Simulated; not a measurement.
**C4H6Cl2N2Ni: density, localisation and related maps**

```yaml
atoms:
  - { symbol: Ni, position_ang: [-0.0021, 0.0000, -0.0035] }
  - { symbol: Cl, position_ang: [2.1939, 0.0101, 0.0148] }
  - { symbol: N, position_ang: [-0.0098, 1.8450, -0.0022] }
  - { symbol: C, position_ang: [-0.0124, 2.9963, -0.0019] }
  - { symbol: C, position_ang: [-0.0147, 4.4489, -0.0029] }
  - { symbol: H, position_ang: [-0.1277, 4.8232, 1.0259] }
  - { symbol: H, position_ang: [-0.8517, 4.8236, -0.6113] }
  - { symbol: H, position_ang: [0.9318, 4.8269, -0.4180] }
  - { symbol: Cl, position_ang: [-2.1979, -0.0101, -0.0215] }
  - { symbol: N, position_ang: [0.0064, -1.8450, -0.0034] }
  - { symbol: C, position_ang: [0.0112, -2.9963, 0.0003] }
  - { symbol: C, position_ang: [0.0173, -4.4489, 0.0063] }
  - { symbol: H, position_ang: [-0.0260, -4.8271, -1.0263] }
  - { symbol: H, position_ang: [-0.8553, -4.8266, 0.5603] }
  - { symbol: H, position_ang: [0.9370, -4.8199, 0.4834] }
```

Geometry: B3LYP-D4/def2-SVP.

Method: RKS PBE0-D4/def2-TZVP.

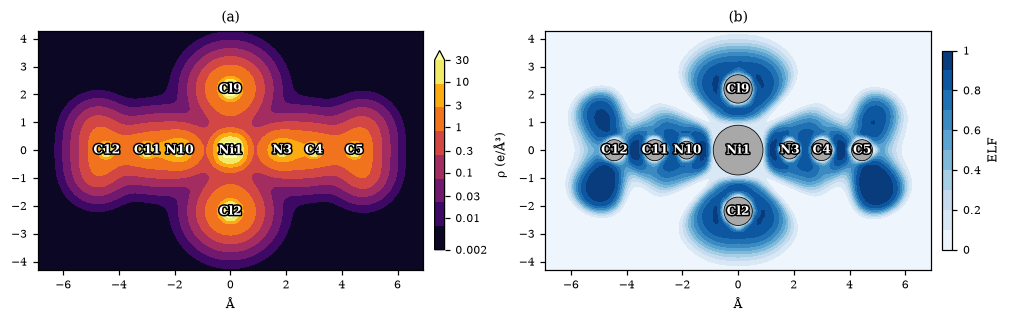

Figure 1. (a) total electron density; (b) ELF on the plane of atoms Cl9, Ni1 and N10. Grey discs cover the atomic cores in the ELF map.

What do the fields say about this system?

The section cuts through Ni, Cl, N and C sites.
C–N (1.15 Å): the density is about 3.6 e/Å³ at the midpoint; the ELF peaks at about 0.85 between the atoms: a multiple bond.
C–C (1.45 Å): ρ at the midpoint is about 1.8 e/Å³; the ELF peaks at about 0.95 between the atoms (localised, covalent bonding).
Ni–N (1.84 Å): ρ is about 0.79 e/Å³ halfway; the ELF peaks at about 0.90 in the valence shell of N, 0.6 Å from its nucleus, and is about 0.25 at the midpoint.
Ni–Cl (2.20 Å): the density is about 0.63 e/Å³ at the midpoint; the ELF peaks at about 0.85 in the valence shell of Cl, 0.9 Å from its nucleus, and is about 0.50 at the midpoint.

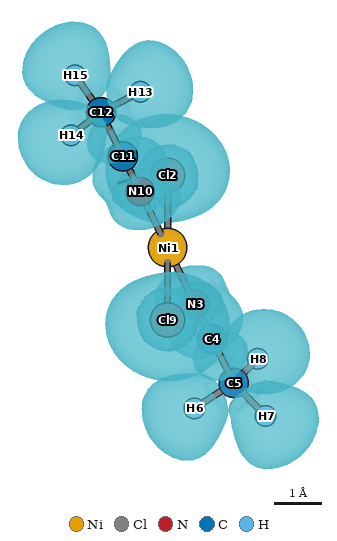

Figure 2. Isosurface of the electron localisation function at 0.75 (cyan), seen at an oblique angle. Core shells and regions of very low density are left out.

What do the ELF domains correspond to?

The ELF exceeds this value in two regions between bonded C–C atoms (shared pairs), six regions around hydrogen nuclei, two regions on N in which the atom's valence shell and bonds are merged and two regions wrapped around Cl (the valence shell of each).

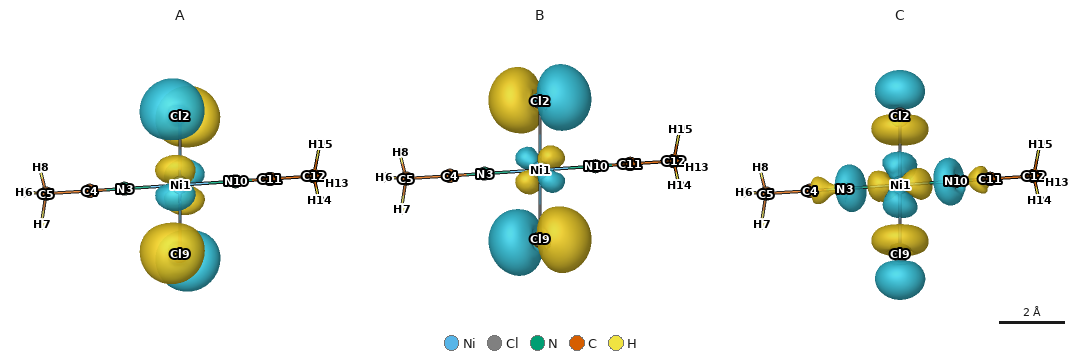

Figure 3. Three frontier orbitals at ±0.1 Å⁻³ᐟ² (yellow and cyan are the two phases), in no order.

Order the three orbitals by energy and name them.

B is the HOMO−1 (−6.77 eV). It lies mainly on Cl9 (about 45 %), Cl2 (about 45 %) and Ni1 (about 10 %); largely a combination of lone pairs on Cl9 and Cl2. A is the HOMO (−6.47 eV). It lies mainly on Cl2 (about 35 %), Cl9 (about 35 %) and Ni1 (about 30 %). C is the LUMO (−1.84 eV). Its weight (Hirshfeld) is mainly on Ni1 (about 60 %), Cl9 (about 15 %) and Cl2 (about 15 %).

What is the HOMO–LUMO gap?

4.63 eV between the orbital energies.

Run time: the PBE0-D4/def2-TZVP single point behind this (15 atoms in its input) took 8.5 s of wall time on 4 threads of Intel Xeon 6975P-C. The command was `dft run in.yaml --threads 4 --pin off --events-out ev --progress --plain --max-ram 8704MiB`. The host was shared with other jobs. The program was a development build.
